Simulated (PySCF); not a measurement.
**Run report: C$_{4}$H$_{4}$FO$_{2}$, EPR calculation**

C$_{4}$H$_{4}$FO$_{2}$, multiplicity 2, computed with UKS B3LYP, pcH-1 on C F H O, non-relativistic, mean-field spin-orbit, GIAO (PySCF 2.14.0).

It belongs to a series of runs on one base structure; here: H added to aryl C.

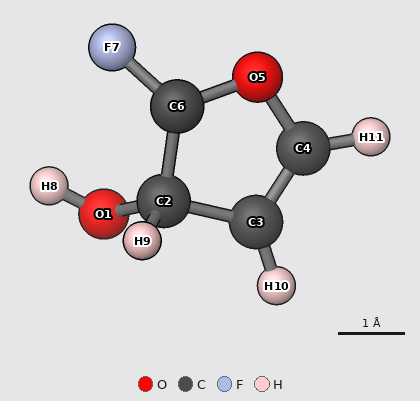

**Figure 1.** The structure (ball-and-stick view, seen at a tilt; atoms are numbered from 1 in the order of the input). Bond lengths as drawn: C–C 1.34 to 1.51 Å, C–F 1.34 Å, C–H 1.07 to 1.11 Å, C–O 1.35 to 1.42 Å and H–O 0.96 Å.

## Key numbers

| quantity | value |
| --- | --- |
| outcome | converged |
| total energy | −405.037057 hartree |
| ⟨S²⟩ | 0.754 |
| isotropic g | 2.0033 |
| hardware | 1 CPU thread, shared host |
| wall time | 29 s |
| peak memory | 0.84 GiB |

## Input file
```
{"job": {"kind": "epr", "basis": "pcH-1"}, "charge": 0, "multiplicity": 2}
O     -1.334441    -1.002146    -0.764708
C     -0.551400    -0.467598     0.294074
C      0.915260    -0.730937     0.076532
C      1.538972     0.435959    -0.115288
O      0.714745     1.512629    -0.029789
C     -0.501797     1.037409     0.330698
F     -1.549603     1.783565    -0.061697
H     -2.219755    -0.622263    -0.726805
H     -0.913347    -0.889520     1.249641
H      1.335197    -1.712955     0.026340
H      2.571592     0.658527    -0.304962
```

The first line tells a small driver script what to run in PySCF; the rest is the geometry in Å.

Launch command:
```bash
OMP_NUM_THREADS=1 python <driver script> task.json out
```

## Log
```
UKS, coarse grid
  cycle   1  E = -404.87777105  |g| = 6.75e-01
  cycle   2  E = -404.58218642  |g| = 1.13e+00
  cycle   3  E = -405.03410714  |g| = 7.44e-02
  cycle   4  E = -405.03627244  |g| = 4.11e-02
  cycle   5  E = -405.03692051  |g| = 1.21e-02
  cycle   6  E = -405.03698302  |g| = 5.41e-03
  cycle   7  E = -405.03699697  |g| = 1.32e-03
  cycle   8  E = -405.03699922  |g| = 9.30e-04
UKS, final grid
  cycle   1  E = -405.03705560  |g| = 1.67e-03
  cycle   2  E = -405.03705251  |g| = 3.28e-03
  cycle   3  E = -405.03705669  |g| = 2.25e-04
  cycle   4  E = -405.03705672  |g| = 6.17e-05
  cycle   5  E = -405.03705673  |g| = 4.74e-05
  cycle   6  E = -405.03705673  |g| = 1.70e-05
E = -405.03705673 Eh   <S^2> = 0.7538 (exact 0.7500)
g shifts (ppm)      1          2          3
  rmc          -236       -236       -236
  gc             16         29         23
  oz_so        -176       1603       2067
  total        -397       1395       1854
hyperfine (MHz)  atom isotope    a_iso     a_fc   dipolar eigenvalues
    0   17O     -22.16     -22.16    -18.99      9.24      9.75
    1   13C      31.08      31.08     -3.18     -1.03      4.21
    2   13C       9.81       9.81     -5.87     -2.88      8.74
    3   13C       0.56       0.56     -4.24     -0.23      4.46
    4   17O     -39.63     -39.63    -36.81     17.65     19.17
    5   13C     282.95     282.95    -77.06    -75.66    152.72
    6   19F     217.19     217.19   -218.97   -185.51    404.48
    7    1H      -5.01      -5.01     -6.72     -0.32      7.04
    8    1H      67.92      67.92     -6.82     -3.54     10.36
    9    1H      -4.92      -4.92     -3.70     -1.77      5.48
   10    1H      -1.60      -1.60     -2.97     -2.12      5.09
```

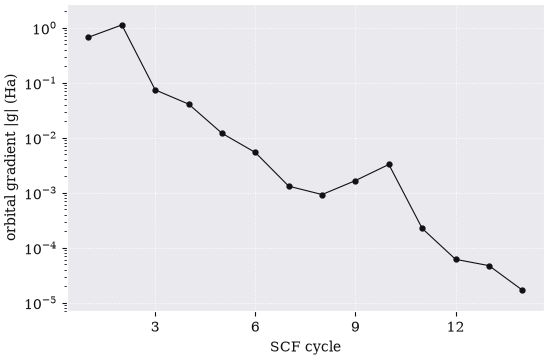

**Figure 2.** Convergence of the self-consistent field: orbital gradient |g| against the SCF cycle. All cycles printed in the log are drawn one after another.

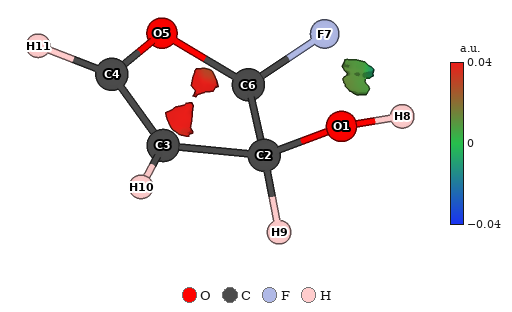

**Figure 3.** Non-covalent interaction (NCI) plot: the surface where the reduced density gradient is 0.6, for densities under 0.05 a.u., coloured by sign(λ₂)ρ; seen at an oblique angle.

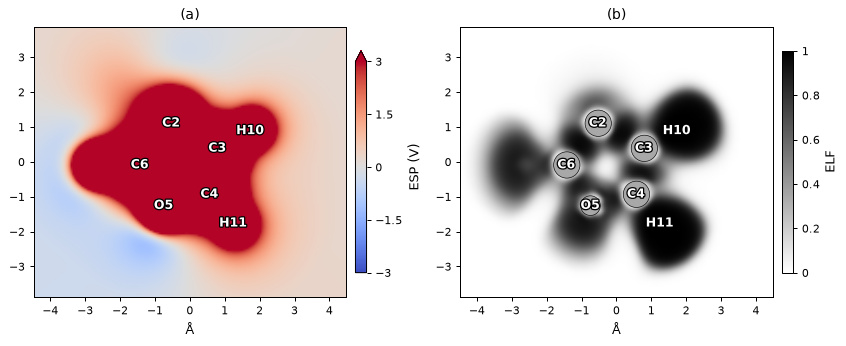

**Figure 4.** (a) electrostatic potential; (b) ELF on the plane of atoms C2, C3 and C4. Grey discs, where drawn, cover atomic cores. C–C (1.34 Å): the ELF peaks at about 0.95 between the atoms (a multiple bond by its length, whose ELF region spreads away from the axis). C–O (1.35 Å): the ELF peaks at about 0.90 between the atoms (a shared but strongly polarised pair). C–C (1.51 Å): the ELF peaks at about 0.95 between the atoms, which marks localised, shared-pair bonding. C–H (1.07 Å): the ELF climbs to about 1 towards the hydrogen, as it does in any bond to H; a covalent bond by its length.

Hardware used: one thread of Arm Neoverse V2. The machine was shared with other jobs.
